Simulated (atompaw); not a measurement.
# A PAW (atompaw) potential for P, from input to tests

Do these settings give a usable potential? It is generated, then checked for scattering, ghosts and hardness.

The numbers are computed with atompaw 4.2.0.5 (PBE, scalar-relativistic, spin-unpolarised reference atom).

## Step 1: Starting point

Typed settings, in words:

| Property | Result |
| --- | --- |
| element | phosphorus (P, Z = 15) |
| type | PAW |
| frozen core | [Ne] |
| valence charge | 5 |
| reference configuration | 3s2 3p2 (charge +1) |
| partial waves | 3s (bound); 3s channel at 3.2 Ry; 3p (bound); 3p channel at 2.65 Ry; 3d channel at 0.4 Ry |
| local potential | bessel scheme, radius 1.45 bohr |
| core correction | smooth core density matched at 1.75 bohr |
| augmentation charge | gaussian compensation charge, radius 1.80 bohr; PAW radius 2.05 bohr; waves and projectors: bloechl |

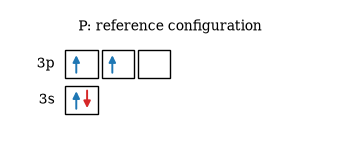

The outer shells as boxes. The arrows follow Hund's rule for the drawing; the calculation itself is spin-unpolarised.

The nodes and maxima of the atom's own shells, from an earlier all-electron run, set the scale for the radii.

All-electron outer shells of the reference configuration (PBE, scalar-relativistic, ld1.x):

| shell | level (eV) | outermost node (bohr) | outermost maximum (bohr) |
| --- | --- | --- | --- |
| 2p | -135.15 | – | 0.36 |
| 3s | -23.29 | 0.65 | 1.56 |
| 3p | -14.22 | 0.64 | 1.76 |
| 3d | -3.87 | – | 2.83 |

## Step 2: Generating the potential

Contents of P.input:

```
P 15
GGA-PBE scalarrelativistic loggrid 1500 logderivrange -4 5 226
3 3 0 0 0 0
3 1 2
0 0 0
c
c
v
c
v
2
2.05 1.80 1.45 1.75
y
3.2
n
y
2.65
n
y
0.4
n
bloechl gaussian
bessel
PWSCFOUT
UPFDX 0.0125d0 UPFXMIN -7.d0 UPFZMESH 15.d0
END
```

Run with:

```
$ atompaw < P.input > P.log
```

The output, the file P (summary file):

```text
 Completed calculations for P (AE)

 Exchange-correlation type: GGA, Perdew-Burke-Ernzerhof

 Radial integration grid is logarithmic 
 r0 =   5.3031253E-04 h =   7.9546880E-03   n =      1500 rmax =   8.0000000E+01

 Scalar relativistic calculation

 AEatom converged in  22 iterations
   nz     =  15.00
   delta  =       3.666640807254E-17

 All Electron Orbital energies:         
  n  l      occupancy      energy
  1  0      2.0000000E+00 -1.5398112E+02
  2  0      2.0000000E+00 -1.3569708E+01
  3  0      2.0000000E+00 -1.7115808E+00
  2  1      6.0000000E+00 -9.9331761E+00
  3  1      2.0000000E+00 -1.0447943E+00

 Total energy
   Total                    :     -683.08922020658940

 ---
 Completed calculations for P (SC)

 Exchange-correlation type: GGA, Perdew-Burke-Ernzerhof

 Radial integration grid is logarithmic 
 r0 =   5.3031253E-04 h =   7.9546880E-03   n =      1500 rmax =   8.0000000E+01

 Scalar relativistic calculation

 SCatom converged in   1 iterations
   nz     =  15.00
   delta  =       2.495293804636E-17

 Valence Electron Orbital energies:         
  n  l      occupancy      energy
   3  0      2.0000000E+00 -1.7115808E+00
   3  1      2.0000000E+00 -1.0447943E+00

 Total energy
   Total                    :     -683.08922020543446
   Valence                  :      -54.43632485248168

 PAW parameters: 
       lmax =            2
         rc =    2.0598215721874849     
        irc =         1040
   rc_shape =    1.8135920031393558     
    rc_vloc =    1.4513660152812233     
    rc_core =    1.7567775706067623     
   Vloc: truncated form - Vps(r)=A.sin(qr)/r for r<rc
   Projector type: Bloechl + Gram-Schmidt ortho.
   Gaussian compensation charge shape with gausstol =   1.0000E-04

 Number of basis functions     5
 No.   n  nodes  l      Energy         Cp coeff         Occ
  1    3    2    0   -0.1711581E+01 -0.5678719E+01  0.2000000E+01
  2  999    3    0    0.3200000E+01 -0.9528756E+01  0.0000000E+00
  3    3    1    1   -0.1044794E+01 -0.2805508E+01  0.2000000E+01
  4  999    2    1    0.2650000E+01 -0.3877192E+01  0.0000000E+00
  5  999    0    2    0.4000000E+00  0.3377951E+01  0.0000000E+00

 Eigenvalues of overlap operator (in the basis of projectors):
    1        2.00448031E-01
    2        2.98235532E-01
    3        1.34074924E+00
    4        2.50169635E+00
    5        3.55038562E+00

 Orbital leakage outside PAW augmentation regions
   orb  is_core?  %out_of_sphere
   1 0    T          -0.00
   2 0    T           0.00
   3 0    F          31.90
   2 1    T           0.01
   3 1    F          47.83

 Summary of PAW energies
   Total valence energy     :    -54.43636170556191
   Smooth energy            :     21.38023037767725
   One center               :    -75.81659208323916
   Smooth kinetic           :      4.15916731205975
   Vloc energy              :      1.62879841338437
   Smooth exch-corr         :     -2.87739815223912
   One-center xc            :    -42.55469444331032

  Detected negative values for pseudo core + nhat
    which may cause trouble 
  Please try reducing rc_core and or adjusting compensation charge shape
```

Wall time 0.52 s (1 thread of AMD EPYC 9R45, shared host).

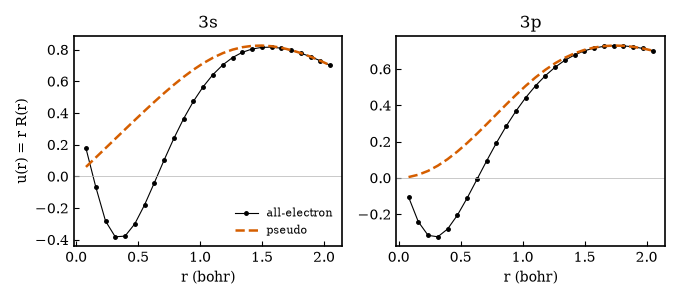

Bound waves of the atom and their pseudo partners (3s, 3p). The curves join 26 sampled radii.

## Step 3: Scattering by logarithmic derivatives

Taken from the files of the generation run. The phase is arctan(r·u′/u) with u = r·R, unwrapped, with energies in Ry. A pole is an energy at which the radial function vanishes at the test radius. The pseudo phase is shifted by a multiple of π to meet the all-electron one at the reference energy. Levels narrower than the energy grid can be missing from the poles. The last column is the largest difference on the grid between −1 and +1 Ry.

| channel | radius (bohr) | reference (Ry) | poles AE | poles PS | window around the reference with phases within 0.05 rad (Ry) | largest difference near zero (rad) |
| --- | --- | --- | --- | --- | --- | --- |
| s | 2.06 | -1.71 | 0.15 | 0.15 | the whole range | 0.000 |
| p | 2.06 | -1.04 | 1.21 | 1.21 | the whole range | 0.000 |
| d | 2.06 | 0.40 | 2.25 | 2.35 | below 3.8 | 0.006 |

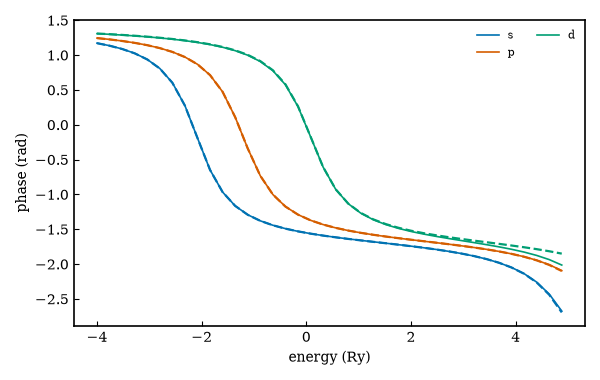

All-electron (solid) and pseudo (dashed) phases against energy.

## Step 4: Cutoff and ghost test in a Bessel basis

This step uses the generator's waves and projectors in a separate script. Basis: spherical Bessel functions vanishing at 20 bohr, q² up to the cutoff; potential fixed at the reference.

All-electron valence levels (Ry): 3s -1.7116, 3p -1.0448. The lowest levels of each channel (Ry) by cutoff; the last column sums, over occupied levels, occupation times the distance from the level at 400 Ry. A positive value at high cutoff is not a bound level.

```tsv
cutoff (Ry)	s #1	p #1	d #1	f #1	Σ f·Δε (mRy)
8	-1.7037	-1.0364	-0.2627	-0.0504	32.6
10	-1.7071	-1.0426	-0.2705	-0.0504	13.4
12	-1.7095	-1.0443	-0.2761	-0.0504	5.1
18	-1.7115	-1.0447	-0.2826	-0.0504	0.4
21	-1.7116	-1.0447	-0.2834	-0.0504	0.2
25	-1.7116	-1.0448	-0.2838	-0.0504	0.1
400	-1.7116	-1.0448	-0.2840	-0.0504	0.0
```

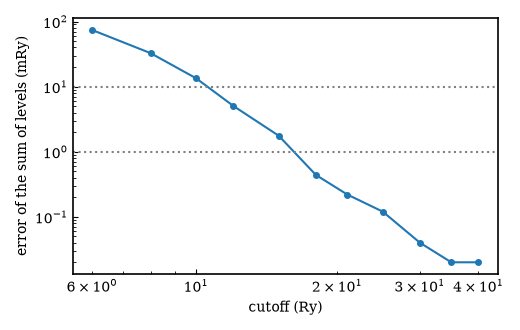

Occupation-weighted error of the valence levels against the cutoff; the dotted lines mark 10 and 1 mRy.

The sum stays within 10 mRy from 12 Ry and within 1 mRy from 18 Ry. The sum leaves out empty levels, which can need more. Ghost test: no level below the all-electron spectrum of its channel (s, p, d, f tested).

## Step 5: What came out

| quantity | value |
| --- | --- |
| cutoffs for 10 and 1 mRy, occupied levels | 12 Ry and 18 Ry |
| bound ghosts | none found |
| largest phase difference near zero energy, channels read | 0.006 rad |
| lowest eigenvalue of the overlap (Bessel basis) | 0.498 (s) |
| share of valence orbitals outside the PAW sphere | 3s 32 %, 3p 48 % |
| UPF file | not written |

**Reading.** The potential is soft on the atom at that tolerance: the looser tolerance needs 12 Ry. The slowest occupied level is 3s: taken alone it needs 15 Ry to come within 1 mRy, against 12 Ry for 3p. The Bessel-basis test finds no level below the valence levels. Near zero energy the phases of the channels with partial waves agree within 0.006 rad. The pseudo core plus compensation charge is negative at some radii, so no UPF file was written.
